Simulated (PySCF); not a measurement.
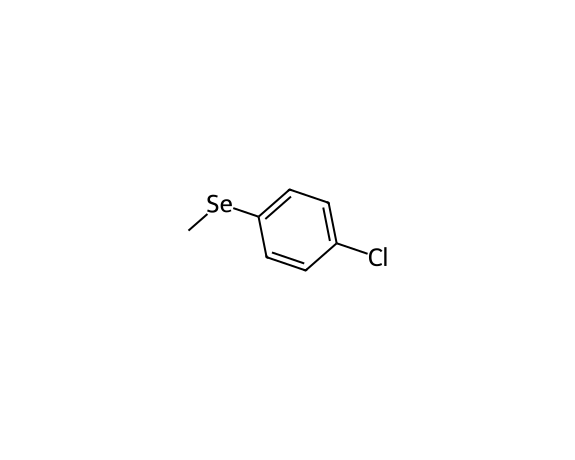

Skeletal drawing of a molecule.

Give its SMILES.

C[Se]c1ccc(Cl)cc1

What is the molecular formula?

C7H7ClSe.

More results for the same structure follow; atom numbers are the same in all pictures, views and colours differ. The computed structure is the end point of a PBE0-D3(BJ)/def2-SVP optimisation. No frequency run is at hand to confirm it as a minimum.

**Geometry**

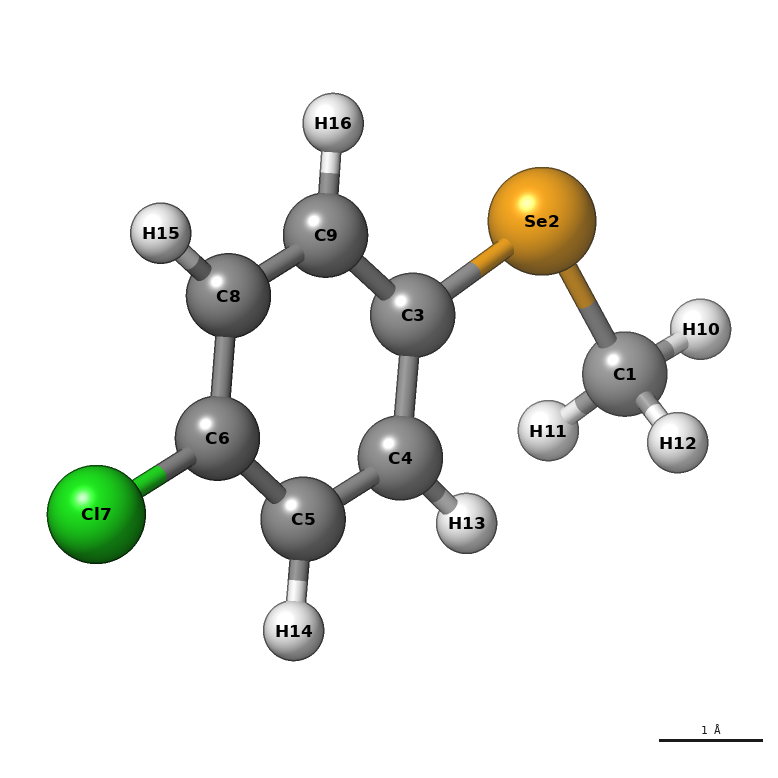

The atoms are numbered. No frequency run is at hand to confirm it as a minimum.

Give these bond angles: Se2–C1–H10, Se2–C1–H11, Se2–C3–C9, C3–C4–C5, C3–C4–H13, C3–C9–H16, C4–C5–C6, C4–C5–H14, C5–C4–H13, C5–C6–Cl7, C6–C8–C9, Cl7–C6–C8.

```csv
angle,degrees
Se2–C1–H10,105.8
Se2–C1–H11,111.0
Se2–C3–C9,117.1
C3–C4–C5,120.6
C3–C4–H13,120.9
C3–C9–H16,120.1
C4–C5–C6,119.8
C4–C5–H14,120.5
C5–C4–H13,118.5
C5–C6–Cl7,119.8
C6–C8–C9,119.6
Cl7–C6–C8,119.8
```

**Bond orders**

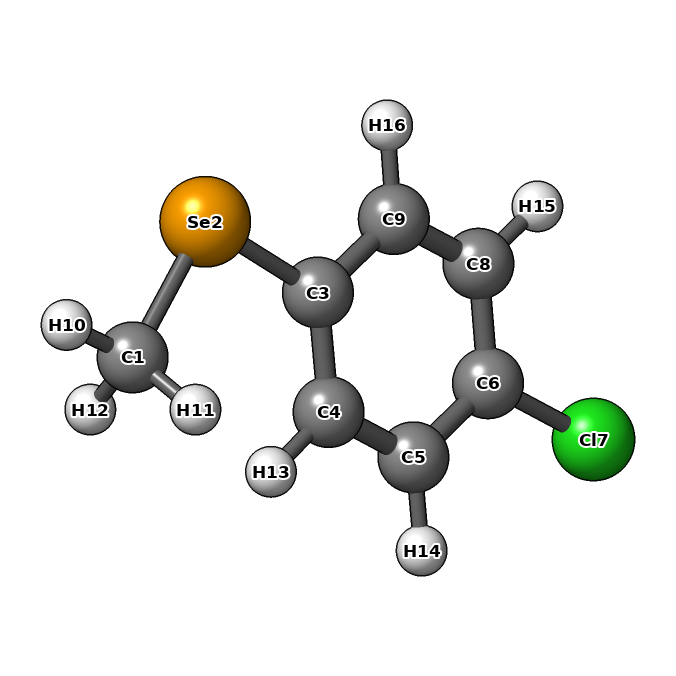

The thickness of each stick grows with its Mayer bond order. No frequency run is at hand to confirm it as a minimum. Computed with PBE0/pcSseg-1 in chloroform (IEF-PCM) (PySCF 2.14.0).

List the Mayer bond orders of C1–Se2, Se2–C3, C3–C4, C3–C9, C4–C5, C5–C6, C6–Cl7, C6–C8, C8–C9 (bonds between heavy atoms, one of each equivalent set). Atoms whose distances differ by more than 0.02 Å in this geometry are listed apart.

```json
{"bond": "C1–Se2", "Mayer order": "1.04", "length (Å)": "1.934"}
{"bond": "Se2–C3", "Mayer order": "1.05", "length (Å)": "1.901"}
{"bond": "C3–C4", "Mayer order": "1.36", "length (Å)": "1.398"}
{"bond": "C3–C9", "Mayer order": "1.34", "length (Å)": "1.402"}
{"bond": "C4–C5", "Mayer order": "1.44", "length (Å)": "1.394"}
{"bond": "C5–C6", "Mayer order": "1.35", "length (Å)": "1.392"}
{"bond": "C6–Cl7", "Mayer order": "1.06", "length (Å)": "1.732"}
{"bond": "C6–C8", "Mayer order": "1.34", "length (Å)": "1.395"}
{"bond": "C8–C9", "Mayer order": "1.47", "length (Å)": "1.389"}
```

**Quadrupole coupling**

No frequency run is at hand to confirm it as a minimum. Electric field gradients from the ground-state density, PBE0/pcSseg-1 in chloroform (IEF-PCM) (PySCF 2.14.0), non-relativistic apart from any core potentials.

Give the largest field-gradient component, the quadrupole coupling constant and the asymmetry for 35Cl at Cl7 (Q = −81.7 mb), 2H at H10 (Q = 2.86 mb), 2H at H11 (Q = 2.86 mb), 2H at H12 (Q = 2.86 mb), 2H at H13 (Q = 2.86 mb).

```csv
atom,V_zz (a.u.),e²qQ/h (MHz),η
Cl7,3.863,−74.1,0.08
H10,0.292,0.196,0.04
H11,0.290,0.195,0.01
H12,0.290,0.195,0.01
H13,0.302,0.203,0.09
```

**Ring current**

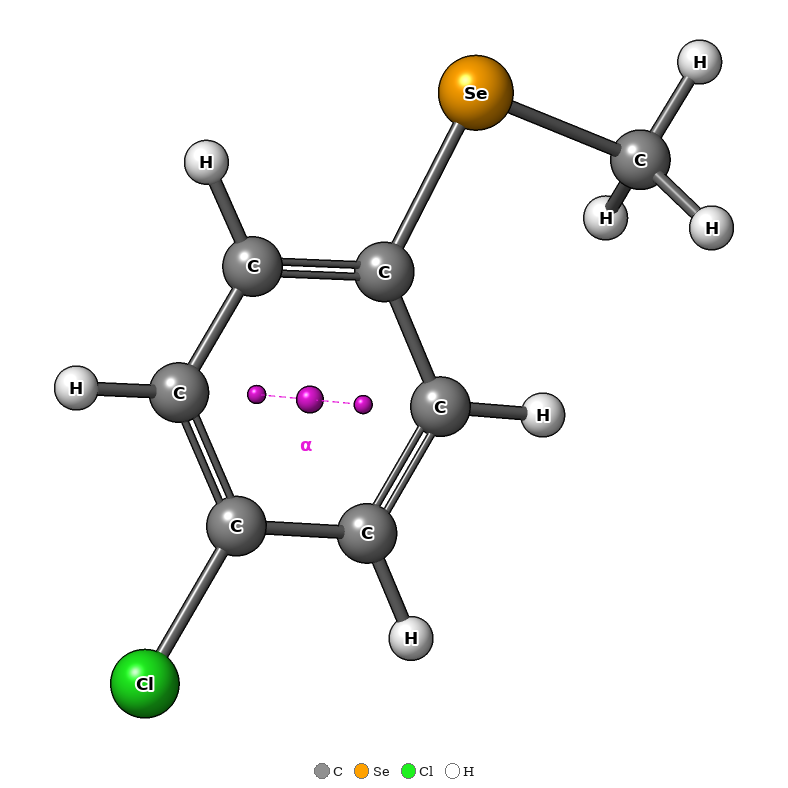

The small points mark where nucleus-independent chemical shifts (NICS) were computed: at the centre of each lettered ring and 1 Å above and below it. No frequency run is at hand to confirm it as a minimum. Properties computed with GIAO PBE0/pcSseg-1 NMR shielding, non-relativistic, IEF-PCM tetrahydrofuran (PySCF 2.14.0).

Give NICS(0), NICS(1) and the out-of-plane component NICS(1)zz for each ring (means of the two sides).

```csv
ring,members,NICS(0),NICS(1),NICS(1)zz
α,C6,−8.1,−10.4,−24.6
```

Values in ppm.

What do the values say about the ring currents?

Ring α: diatropic, as in an aromatic ring. NICS is one index among several.

**Electronic properties**

No frequency run is at hand to confirm it as a minimum. Level of theory: ωB97X-D/pcSseg-1 in chloroform (IEF-PCM) (PySCF 2.14.0).

Give the dipole moment at this level.

2.75 D.

Estimate the HOMO energy (Kohn–Sham orbital).

−7.78 eV.

Give the LUMO energy (Kohn–Sham orbital) at this level.

1.08 eV.

Wall-clock times with 16 atoms in the input: PBE0/pcSseg-1 NMR shielding (2 runs), 35 to 36 s each; wB97X-D/pcSseg-1 NMR shielding, 49 s; PBE0-D3(BJ)/def2-SVP geometry optimisation, 2 min. They ran on one thread of Arm Neoverse V2. Each time covers all that its run computed. The hosts were shared with other jobs, which can slow a run.
